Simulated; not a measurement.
## Bands, cutoff and cost in G0W0 for NaScSe2 (I-III-VI2 or I-V-VI2 ordering, started on the rocksalt lattice) (P4/nmm)

Wanted: a G0W0 gap for NaScSe2 (I-III-VI2 or I-V-VI2 ordering, started on the rocksalt lattice) (P4/nmm) that is converged in bands and cutoff, or an estimate of the limit.

Calculated with an electronic-structure code; G0W0 on PBE, plane waves, PAW.

The structure was built from a prototype and need not be the compound's stable phase.

### 1. The starting structure

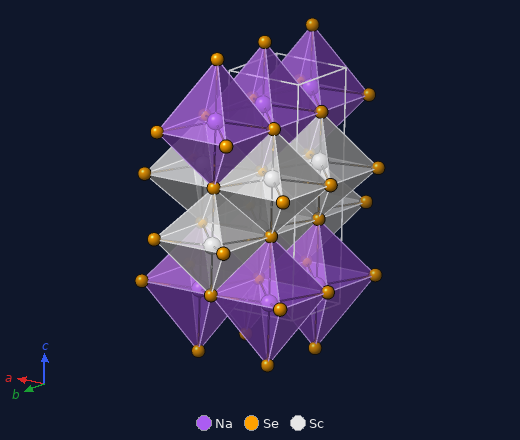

The starting structure, seen from a free direction (sodium purple, selenium orange, scandium white). 1×2×1 cells are drawn. Some periodic images of atoms are drawn too.

Coordinates:

```cif
data_structure
_symmetry_space_group_name_H-M 'P 1'
_symmetry_Int_Tables_number 1
_cell_length_a 4.0127
_cell_length_b 4.0127
_cell_length_c 11.6996
_cell_angle_alpha 90.000
_cell_angle_beta 90.000
_cell_angle_gamma 90.000
_cell_volume 188.38
loop_
_atom_site_label
_atom_site_type_symbol
_atom_site_fract_x
_atom_site_fract_y
_atom_site_fract_z
_atom_site_occupancy
Na1 Na 0.50000 0.00000 0.88803 1
Se2 Se 0.50000 0.00000 0.15131 1
Na3 Na 0.00000 0.50000 0.11197 1
Se4 Se 0.00000 0.50000 0.39442 1
Sc5 Sc 0.50000 0.00000 0.36115 1
Se6 Se 0.50000 0.00000 0.60558 1
Sc7 Sc 0.00000 0.50000 0.63885 1
Se8 Se 0.00000 0.50000 0.84869 1
```

The structure was relaxed with PBE. The runs that relaxed it are not among those shown. The default PAW set here is soft_2. Its files were made with PBE.

### 2. 142 empty bands, screening to 48 eV

G0W0 replaces the xc potential by the self-energy, built once from these orbitals. Only a window of levels is corrected, while the sums run over the empty bands that the input names.

File input.yaml:

```yaml
crystal:
  lattice:
    - [4.0127046193, 0.0, 0.0]
    - [0.0, 4.0127046193, 0.0]
    - [0.0, 0.0, 11.6996061728]
  atoms:
    - { symbol: Na, position: [0.5, 0.0, 0.8880275922] }
    - { symbol: Se, position: [0.5, 0.0, 0.1513099222] }
    - { symbol: Na, position: [0.0, 0.5, 0.1119724078] }
    - { symbol: Se, position: [0.0, 0.5, 0.3944215244] }
    - { symbol: Sc, position: [0.5, 0.0, 0.3611485086] }
    - { symbol: Se, position: [0.5, 0.0, 0.6055784756] }
    - { symbol: Sc, position: [0.0, 0.5, 0.6388514914] }
    - { symbol: Se, position: [0.0, 0.5, 0.8486900778] }
kpoints:
  mp_grid: { grid: [4, 4, 2] }
hamiltonian:
  xc: pbe
scf:
  occupations: { method: fixed }
gw:
  n_empty_bands: 142
  ecut_chi: 48
  qp_bands: [v2, c2]
  qp_kpoints: band_edges
  screening: { model: contour_deformation }
```

On the command line:

```console
> dft run input.yaml --threads 4 --pin off --max-ram 17510MiB --backend cpu --events-out ev --progress --plain --runs-dir out
```

Numbers of over 12 decimals in the logs are rounded to 6 here.

The program printed:

```text
Engine: dft, aarch64-unknown-linux-gnu
Pseudopotentials: kind: paw
Pseudopotential: Na, paw, valence charge 9, recommended cutoff 420 eV (normal), Na.paw
Pseudopotential: Se, paw, valence charge 16, recommended cutoff 420 eV (normal), Se.paw
Pseudopotential: Sc, paw, valence charge 11, recommended cutoff 420 eV (normal), Sc.paw
Functional definition: PBE
  parameter kappa = 0.804
  parameter beta = 0.066725
  exchange = pbe_x(kappa = kappa, mu = beta*pi^2/3)
  correlation = pbe_c(beta = beta)
Crystal: 8 atoms, lattice volume = 188.385 Å³
Basis set: ecut = 420 eV, 3687 PW (Γ)
Bands: 63, of which v1, the nominal top of the filled ones, is band 52 counted from 1 (51 counted from 0)
Symmetry: 16 space group operations
Space group: P4/nmm (ITA 129), of the structure as read, at distance tolerance 5.7e-5 Å
k-points: 12 of 32
Non-local potential: Na, projectors of the file, l = 0: 3, l = 1: 2, l = 2: 1
Non-local potential: Se, projectors of the file, l = 0: 2, l = 1: 2, l = 2: 3, l = 3: 1
Non-local potential: Sc, projectors of the file, l = 0: 3, l = 1: 2, l = 2: 3, l = 3: 1
PAW form: soft (Blöchl's): semilocal exchange-correlation on the pseudo side does not see the compensation charge
PAW one-centre angular grid: Na, 110 points (default); XC on 64 Gauss nodes
PAW one-centre angular grid: Se, 590 points (default); XC on 64 Gauss nodes
PAW one-centre angular grid: Sc, 590 points (default); XC on 64 Gauss nodes
Initial density: superposition of atomic densities (neutral atoms: chi_scale 0, normalization atom), corrected by the library's trained network
Initial wavefunctions: pseudopotential atomic-orbital guess
Functional: x = pbe(κ = 0.804, μ = 0.219515), c = pbe(β = 0.066725)
SCF iter   1: F=—  HF=-29132.133500 eV  |F-HF|=—  |Δ(HF+E_count)|=         —  Δρ=2.62e-3  dr2=3.44e-2  ethr=1.77e-3  ⟨swp⟩=4.3  Hψ=2411  notcnv=0  defer=77
preconditioner: auto → Resta (q_TF=auto, 2.471 Å⁻¹)  ε∞=5.4  [insulator: Δε(μ)=0.307 eV  Ē_g=7.264 eV  n_scr=56 (ndim 8)  ℏωp=15.3 eV  f_vac=0.037  ε∞_Penn≈5.4]
SCF iter   2: F=—  HF=-29132.129335 eV  |F-HF|=—  |Δ(HF+E_count)|=   4.17e-3  Δρ=1.77e-3  dr2=6.39e-3  ethr=3.31e-5  ⟨swp⟩=2.1  Hψ=917  notcnv=0  defer=103
SCF iter   3: F=—  HF=-29132.128695 eV  |F-HF|=—  |Δ(HF+E_count)|=   6.40e-4  Δρ=8.87e-4  dr2=2.51e-3  ethr=6.15e-6  ⟨swp⟩=2.2  Hψ=884  notcnv=0  defer=106
SCF iter   4: F=—  HF=-29132.128555 eV  |F-HF|=—  |Δ(HF+E_count)|=   1.40e-4  Δρ=2.07e-4  dr2=8.09e-5  ethr=2.41e-6  ⟨swp⟩=2.0  Hψ=1323  notcnv=0  defer=107
SCF iter   5: F=—  HF=-29132.128577 eV  |F-HF|=—  |Δ(HF+E_count)|=   2.19e-5  Δρ=5.48e-5  dr2=5.57e-6  ethr=7.77e-8  ⟨swp⟩=2.0  Hψ=874  notcnv=0  defer=58
SCF iter   6: F=—  HF=-29132.128579 eV  |F-HF|=—  |Δ(HF+E_count)|=   1.46e-6  Δρ=2.01e-5  dr2=5.83e-7  ethr=5.35e-9  ⟨swp⟩=2.0  Hψ=1266  notcnv=0  defer=58
SCF iter   7: F=-29132.128579 eV  HF=-29132.128579 eV  |F-HF|=2.63e-8  |Δ(HF+E_count)|=   4.38e-7  Δρ=5.69e-6  dr2=7.73e-8  ethr=9.62e-11  ⟨swp⟩=9.2  Hψ=2915  notcnv=0
SCF 1 converged in 7 iterations: F = -29132.128579 eV  dr2 = 7.73e-8
  greatest PAW one-centre occupation: 1.000 electrons in one spin orbital (limit 2), on the Se atom at site 7 (counted from 0), in its partial waves of l = 2
NSCF: frozen V_eff on 12 k-points
G₀W₀ screening: q 1/12
[... further progress lines ...]
SCF converged after 7 iterations
Free energy (F): -29132.128579 eV
Harris-Foulkes:  -29132.128579 eV  (|F-HF|=2.63e-8)
Internal energy: -29132.128579 eV  (E = F + TS)
E sigma→0 (E₀):  -29132.128579 eV
Fermi energy:    6.786617 eV
--- Per-component energies (eV) ---
  E_band       = -2297.631149
  E_kinetic    = 1242.379806
  E_local      = -14257.413647  (includes V_loc(G=0)·N_el)
  E_nonlocal   = -1993.573828
  E_hartree    = 6449.225675
  E_xc         = -708.474725
  E_vxc        = -757.804201  (∫ρ·V_xc dr)
  E_paw        = -10078.955120  (= ΣΔE_a)
  E_vpaw       = 570.336024  (= ΣTr[D̂ρ^β])
  E_aug_tail   = -0.002366  (compensation charges beyond the density's cutoff)
  E_ewald      = -9785.314374
  E_smearing   = -0.000000  (= −TS)
  E_closure    = -0.000000  (closes the sum)
  Σ components = -29132.128579   (vs F -29132.128579, Δ=0.00e0)
--- Band table (eV; the first three rows and the last of 12) ---
  k-point 0: bands = [... 48 lower, 6.4826, 6.4826, 6.7866, 6.7866, 6.9970, 7.4625, 8.3588, 8.5269, ... 7 higher]
  k-point 1: bands = [... 48 lower, 6.6300, 6.6300, 6.6393, 6.6393, 6.9975, 7.4618, 8.3589, 8.5269, ... 7 higher]
  k-point 2: bands = [... 48 lower, 5.7791, 6.3832, 6.5979, 6.7806, 8.0875, 8.2758, 8.8234, 8.8483, ... 7 higher]
  k-point 11: bands = [... 48 lower, 5.1801, 5.1801, 5.6606, 5.6606, 8.7201, 8.7201, 8.9082, 8.9082, ... 7 higher]
--- G₀W₀: contour deformation, 8 samples at zero and on the imaginary axis and 1 off it, 32 q-points, 142 empty bands' worth ---
  eigenvalues of the whole cell's RPA ε∞ on this k-mesh (on a slab, of 1 + 4πα/V) = 6.4323, 9.9206, 9.9206; static W/v taken at q = 0 is 0.105741
  gw.qp_kpoints: band_edges: 9 of 12 stored k-points solved, in 1 pass; an edge of the gap read off the rows below is read off those points alone
    valence top: of the k-points left out ik 6 came nearest to being solved in a further pass, in band 52 (counted from 1, as in the quasiparticle table): it holds the edge there only if its correction is more favourable than any solved in that band by at least 0.597 eV; those differ by 0.141 eV
    conduction bottom: of the k-points left out ik 6 came nearest to being solved in a further pass, in band 53 (counted from 1, as in the quasiparticle table): it holds the edge there only if its correction is more favourable than any solved in that band by at least 1.482 eV; those differ by 0.337 eV
  `?` marks the rows in doubt; gw_qp.tsv's column doubts and the gw_qp event give each row's grounds
    ik  band        ε_KS         Σx   Σc(E_QP)       V_xc       Z   E_QP_lin       E_QP  E_QP is
     0    51      6.7866   -16.9835     1.9355   -14.8876  0.6994     6.6214     6.6262  root
     0    52      6.7866   -16.9835     1.9355   -14.8876  0.6994     6.6214     6.6262  root
     0    53      6.9970    -7.8847    -5.0105   -13.9040  0.6986     7.9536     8.0058  root
     0    54      7.4625    -8.3173    -5.5250   -14.9818  0.6842     8.5622     8.6020  root
     1    51      6.6393   -16.7357     1.9770   -14.5708  0.6952     6.4429     6.4514  root
     1    52      6.6393   -16.7357     1.9770   -14.5708  0.6952     6.4429     6.4514  root
     1    53      6.9975    -7.8856    -5.0118   -13.9066  0.6986     7.9545     8.0068  root
     1    54      7.4618    -8.3151    -5.5225   -14.9765  0.6843     8.5608     8.6007  root
     2    51      6.5979   -16.7573     2.0989   -14.4508  0.6935     6.3762     6.3904  root
     2    52      6.7806   -16.9025     1.9939   -14.7315  0.6970     6.5968     6.6035  root
     2    53      8.0875    -8.9388    -5.6753   -15.7665  0.6728     9.2076     9.2400  root
     2    54      8.2758    -9.0363    -6.0411   -16.3032  0.6637     9.4785     9.5015  root
     3    51      6.6587   -16.8597     2.1222   -14.5303  0.6946     6.4374     6.4515  root
     3    52      6.7147   -16.7739     1.9562   -14.6426  0.6956     6.5333     6.5397  root
     3    53      8.0811    -8.9398    -5.6920   -15.7919  0.6726     9.2091     9.2412  root
     3    54      8.2793    -9.0191    -6.0477   -16.2890  0.6635     9.4785     9.5015  root
     4    51      6.7738   -16.8666     2.0357   -14.6466  0.6962     6.5817     6.5895  root
     4    52      6.7738   -16.8666     2.0357   -14.6466  0.6962     6.5817     6.5895  root
     4    53      9.1039   -10.1909    -6.6897   -18.2269  0.6337    10.4630    10.4502  root
     4    54      9.1039   -10.1909    -6.6897   -18.2269  0.6337    10.4630    10.4502  root
     5    51      6.7741   -16.8675     2.0362   -14.6470  0.6963     6.5820     6.5898  root
     5    52      6.7741   -16.8675     2.0362   -14.6470  0.6963     6.5820     6.5898  root
     5    53      8.9876   -10.1551    -5.9763   -17.4580  0.6536    10.3078    10.3142  root
     5    54      8.9876   -10.1551    -5.9763   -17.4580  0.6536    10.3078    10.3142  root
     7    51      6.0414   -16.7847     2.5497   -13.9362  0.6917     5.7127     5.7426  root ?
     7    52      6.3604   -16.9877     2.3325   -14.4158  0.7052     6.1073     6.1210  root
     7    53      8.5647    -9.5338    -6.0441   -16.8386  0.6576     9.8128     9.8254  root
     7    54      8.9445   -10.7283    -5.8822   -18.0231  0.6606    10.3537    10.3571  root
     9    51      5.9604   -16.9500     2.4942   -14.1659  0.6947     5.6440     5.6705  root ?
     9    52      5.9604   -16.9500     2.4942   -14.1659  0.6947     5.6440     5.6705  root ?
     9    53      8.6333    -9.8652    -5.2934   -16.3946  0.6720     9.8372     9.8693  root
     9    54      8.6333    -9.8652    -5.2934   -16.3946  0.6720     9.8372     9.8693  root
    10    51      5.7163   -17.6067     2.6267   -14.6787  0.7006     5.3844     5.4150  root ?
    10    52      5.7163   -17.6067     2.6267   -14.6787  0.7006     5.3844     5.4150  root ?
    10    53      8.4436    -9.1503    -4.7442   -14.9799  0.6868     9.4831     9.5290  root
    10    54      8.4436    -9.1503    -4.7442   -14.9799  0.6868     9.4831     9.5290  root
```

The job ended after 60 s (4 threads of Arm Neoverse V1, shared host; peak memory 0.91 GiB).

Reading the cycles: dr2 is the Hartree energy of the density residual (eV), the measure of convergence; HF is the Harris–Foulkes estimate of the energy, which meets the free energy F at convergence.

This step gave:

- bands summed: 194
- RPA ε∞ on this mesh (eigenvalues): 6.432, 9.921, 9.921
- plane waves in the screening matrix: 153
- q-points in the mesh: 32
- G0W0 gap on the mesh: 1.380 eV
- k of the valence top: 0, 0, 0
- k of the conduction bottom: 0, 0, 0
- starting gap on the mesh: 0.2104 eV
- Z at the valence top: 0.6994
- Z at the conduction bottom: 0.6986
- least direct G0W0 gap on the computed points: 1.380 eV

The gap on the mesh goes from 0.21 eV to 1.38 eV, a correction of +1.17 eV. Between the two edge states, bare exchange in place of the xc potential would open the gap by 8.12 eV, and correlation takes back 6.95 eV.

### 3. 562 empty bands, screening to 120 eV

Another rung: the empty bands reach about as high as the screening cutoff, so the two stay in balance.

Changes to input.yaml since step 2:

```diff
@@ -21,4 +21,4 @@
 gw:
-  n_empty_bands: 142
-  ecut_chi: 48
+  n_empty_bands: 562
+  ecut_chi: 120.0
   qp_bands: [v2, c2]
```

The program printed:

```text
[...]
Crystal: 8 atoms, lattice volume = 188.385 Å³
Basis set: ecut = 420 eV, 3687 PW (Γ)
Bands: 63, of which v1, the nominal top of the filled ones, is band 52 counted from 1 (51 counted from 0)
[... 1 set-up line as in the run before ...]
[...]
k-points: 12 of 32
[...]
SCF iter   1: F=—  HF=-29132.133500 eV  |F-HF|=—  |Δ(HF+E_count)|=         —  Δρ=2.62e-3  dr2=3.44e-2  ethr=1.77e-3  ⟨swp⟩=4.3  Hψ=2411  notcnv=0  defer=77
[...]
SCF iter   7: F=-29132.128579 eV  HF=-29132.128579 eV  |F-HF|=2.63e-8  |Δ(HF+E_count)|=   4.38e-7  Δρ=5.69e-6  dr2=7.73e-8  ethr=9.62e-11  ⟨swp⟩=9.2  Hψ=2915  notcnv=0
SCF 1 converged in 7 iterations: F = -29132.128579 eV  dr2 = 7.73e-8
[...]
NSCF: frozen V_eff on 12 k-points
G₀W₀ screening: q 1/12
[... further progress lines ...]
SCF converged after 7 iterations
Free energy (F): -29132.128579 eV
[...]
Internal energy: -29132.128579 eV  (E = F + TS)
E sigma→0 (E₀):  -29132.128579 eV
Fermi energy:    6.786617 eV
[...]
--- Band table (eV; the first three rows and the last of 12) ---
  k-point 0: bands = [... 48 lower, 6.4826, 6.4826, 6.7866, 6.7866, 6.9970, 7.4625, 8.3588, 8.5269, ... 7 higher]
  k-point 1: bands = [... 48 lower, 6.6300, 6.6300, 6.6393, 6.6393, 6.9975, 7.4618, 8.3589, 8.5269, ... 7 higher]
  k-point 2: bands = [... 48 lower, 5.7791, 6.3832, 6.5979, 6.7806, 8.0875, 8.2758, 8.8234, 8.8483, ... 7 higher]
  k-point 11: bands = [... 48 lower, 5.1801, 5.1801, 5.6606, 5.6606, 8.7201, 8.7201, 8.9082, 8.9082, ... 7 higher]
[...]
0    51      6.7866   -16.9835     1.4219   -14.8876  0.6930     6.1765     6.1126  root
     0    52      6.7866   -16.9835     1.4219   -14.8876  0.6930     6.1765     6.1126  root
     0    53      6.9970    -7.8847    -5.3098   -13.9040  0.6948     7.6432     7.7065  root
     0    54      7.4625    -8.3173    -5.8510   -14.9818  0.6800     8.2206     8.2761  root
     1    51      6.6393   -16.7357     1.4839   -14.5708  0.6891     6.0205     5.9583  root
     1    52      6.6393   -16.7357     1.4839   -14.5708  0.6891     6.0205     5.9583  root
     1    53      6.9975    -7.8856    -5.3113   -13.9066  0.6948     7.6439     7.7072  root
     1    54      7.4618    -8.3151    -5.8484   -14.9765  0.6801     8.2193     8.2749  root
[...]
10    51      5.7163   -17.6067     2.1135   -14.6787  0.6947     4.9576     4.9017  root
    10    52      5.7163   -17.6067     2.1135   -14.6787  0.6947     4.9576     4.9017  root
    10    53      8.4436    -9.1503    -5.1069   -14.9799  0.6807     9.1061     9.1662  root
    10    54      8.4436    -9.1503    -5.1069   -14.9799  0.6807     9.1061     9.1662  root
```

Wall time 15 min (4 threads); peak memory 3 GiB; 56 min of CPU time.

This step gave:

```
bands summed                                 : 614
RPA ε∞ on this mesh (eigenvalues)            : 6.327, 9.820, 9.820
plane waves in the screening matrix          : 553
q-points in the mesh                         : 32
G0W0 gap on the mesh                         : 1.594 eV
k of the valence top                         : 0, 0, 0
k of the conduction bottom                   : 0, 0, 0
starting gap on the mesh                     : 0.2104 eV
Z at the valence top                         : 0.6930
Z at the conduction bottom                   : 0.6948
least direct G0W0 gap on the computed points : 1.594 eV
```

Against the run with 4×4×2 mesh, 142 empty bands, screening to 48 eV, the gap moves by +0.21 eV.

### 4. Convergence and cost

Times are wall times on 4 threads of Arm Neoverse V1, shared host. The host was busy with other work, so they are no guide to cost.

```csv
mesh,files,frequency,bands summed,cutoff (eV),start (eV),G0W0 (eV),time,host memory (GiB)
4×4×2,default PAW,contour deformation,194,48,0.210,1.380,60 s,0.91
4×4×2,default PAW,contour deformation,614,120,0.210,1.594,15 min,3.0
```

The parts of the quasiparticle energy at the two band edges (eV; QP = start + Σx + Σc − Vxc):

```csv
run,edge,start,Σx,Σc,Vxc,Z,QP
194 bands,valence top,6.79,-16.98,1.94,-14.89,0.70,6.63
194 bands,conduction bottom,7.00,-7.88,-5.01,-13.90,0.70,8.01
614 bands,valence top,6.79,-16.98,1.42,-14.89,0.69,6.11
614 bands,conduction bottom,7.00,-7.88,-5.31,-13.90,0.69,7.71
```

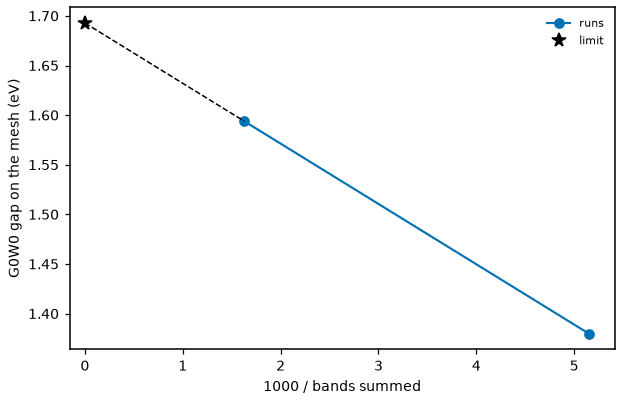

The gap against one over the number of bands; the dashed line carries the two highest rungs to the limit.

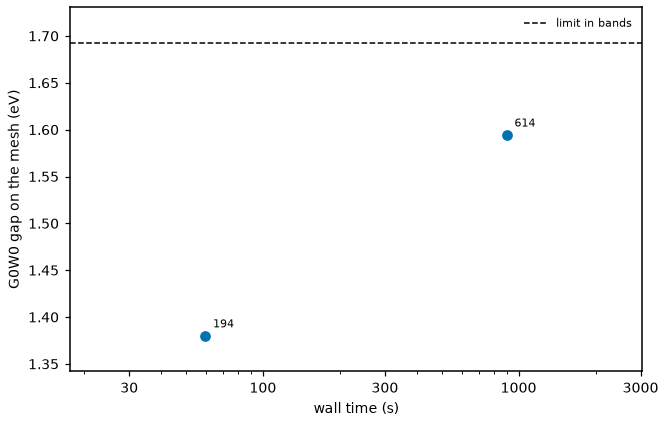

Result against wall time.

### 5. Results

| Quantity | Value |
| --- | --- |
| 194 bands, 48 eV | 1.380 eV |
| 614 bands, 120 eV | 1.594 eV |
| estimated limit in bands and cutoff | 1.69 eV |
| mesh and start | 4×4×2, PBE |

A line in one over the bands through the two rungs gives 1.69 eV, +0.10 eV from the top rung; with two points alone it is an unchecked estimate. The rungs stand 0.31 eV (194 bands) and 0.10 eV (614 bands) from it. From 194 to 614 bands the gap moves by +0.21 eV while the time grows 15-fold. Σc changes by −0.51 eV at the valence top and −0.30 eV at the conduction bottom, so the levels themselves move more than the gap between them. The 4×4×2 mesh is coarse for this cell (its supercell is 16 Å along the shortest edge). The RPA ε∞ on it, from the PBE start, is 6.33 and 9.82; such meshes misread the long-range screening, most where the gap is narrow. The many-body steps are scalar-relativistic: spin-orbit coupling is not in them.

[Paths, hosts, dates, memory and timing lines, banners, echoed tables and standing remarks are left out of the program output.]

[Logs are printed without paths, hosts, clocks, repeated set-up lines and the standing remarks that a program may print on its own settings, such as how far it seeks lower states.]

[Runs of the session that timed out or met a known fault of the program may be left out.]

[Cells called generated may have been cut or substituted from an entry of the Crystallography Open Database or the Materials Project.]

[Hosts, paths, dates, database ids (printed as entryN), source tags and the programs' standing remarks are cut or masked in the printed files.]
